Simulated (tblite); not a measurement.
Frequency calculation of C4H8FNSi2

The run: frequency calculation of C4H8FNSi2. Method and program: GFN2-xTB harmonic vibrations, gas phase (tblite 0.8.0).

It belongs to a series of runs on one base structure; here: constitutional isomer.

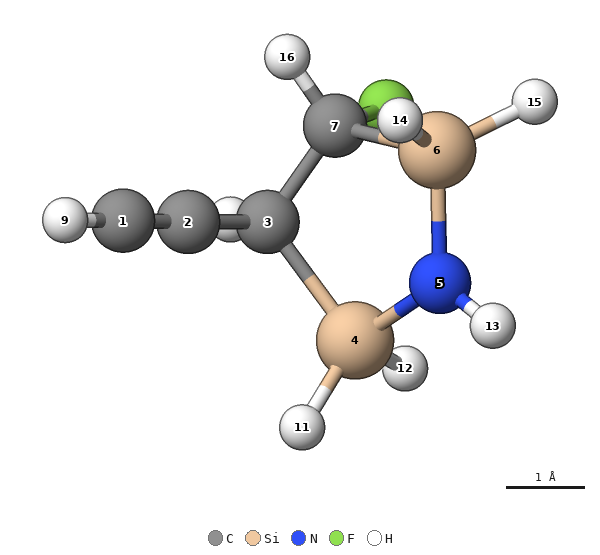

The input geometry (ball-and-stick view, seen at a tilt; atoms are numbered from 1 in the order of the input). Bond lengths as drawn: C–C 1.20 to 1.53 Å, C–F 1.40 Å, C–H 1.05 to 1.10 Å, C–Si 1.92 Å, H–N 1.00 Å, H–Si 1.46 to 1.47 Å and N–Si 1.73 to 1.74 Å.

**Input file**
```
{"job": {"kind": "ir", "xc": "GFN2-xTB", "basis": "xTB"}, "charge": 0, "multiplicity": 1}
C      2.691134     0.013339     0.984307
C      1.812018     0.147070     0.181791
C      0.742308     0.283063    -0.774866
Si    -0.505469     1.619520    -0.194731
N     -1.488164     0.541328     0.748072
Si    -1.297123    -1.166754     0.539903
C     -0.015774    -1.044603    -0.880550
F     -0.711665    -1.055630    -2.089760
H      3.471366    -0.091925     1.677219
H      1.178028     0.520893    -1.750639
H      0.110844     2.630537     0.662141
H     -1.238350     2.201304    -1.322455
H     -2.192619     0.904700     1.365204
H     -0.725624    -1.801494     1.728690
H     -2.520895    -1.805838     0.062392
H      0.682387    -1.886566    -0.948129
```

The first line tells a small driver script what to run in tblite; the rest is the geometry in Å.

Launch command:
```bash
OMP_NUM_THREADS=1 python <driver script> task.json out
```

**Log**
```
mode    cm-1     km/mol
  1      54.2      1.20
  2      94.9      1.01
  3     122.0      1.43
  4     139.0      4.62
  5     237.2      3.31
  6     288.2      4.57
  7     343.1      3.89
  8     392.2      2.87
  9     402.2     70.28
 10     438.8      0.86
 11     491.5     15.48
 12     507.3      8.48
 13     516.9     22.25
 14     526.1      6.22
 15     534.9    161.68
 16     606.8      3.97
 17     632.6    102.70
 18     644.7    128.05
 19     662.3     17.44
 20     695.9      8.88
 21     751.0     81.03
 22     772.6    205.66
 23     779.5    368.87
 24     818.5    299.50
 25     924.1    120.93
 26     987.6     46.89
 27    1035.3     31.32
 28    1055.0      5.49
 29    1111.0      2.77
 30    1137.5    246.94
 31    1214.5     35.20
 32    1251.0      2.13
 33    1295.7     12.84
 34    2241.6    230.20
 35    2257.2    527.73
 36    2279.6    100.21
 37    2284.8    222.47
 38    2289.1    258.42
 39    2911.6     59.75
 40    2925.5     34.46
 41    3396.3      3.98
 42    3506.1      0.29
```

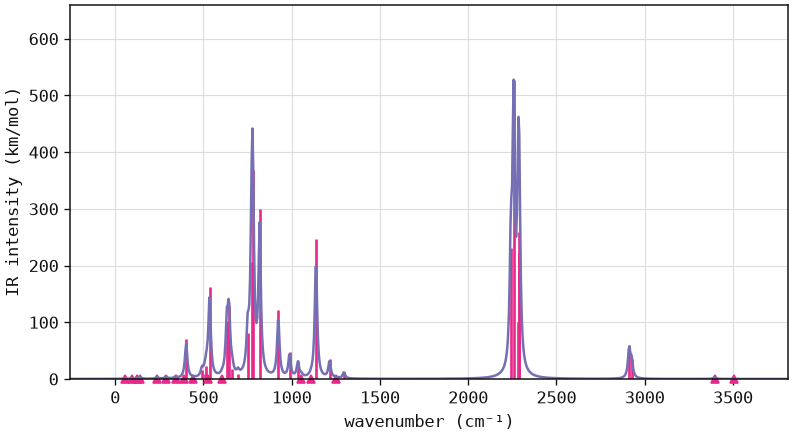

Harmonic infrared spectrum, unscaled: sticks (degenerate modes added up, dark ones marked on the axis) with a Lorentzian envelope of 16 cm⁻¹ full width, scaled to the tallest stick. 42 modes from 54 to 3506 cm⁻¹, none imaginary. The strongest line is at 2257 cm⁻¹ (528 km/mol).

**Results in brief**

| quantity | value |
| --- | --- |
| outcome | converged |
| total energy | −645.6298 eV |
| zero-point energy | 65.1250 kcal/mol |
| hardware | 1 CPU thread, shared host |
| wall time | 0.65 s |
| peak memory | 0.18 GiB |

Hardware: one thread of Arm Neoverse V1. The machine was shared with other jobs.
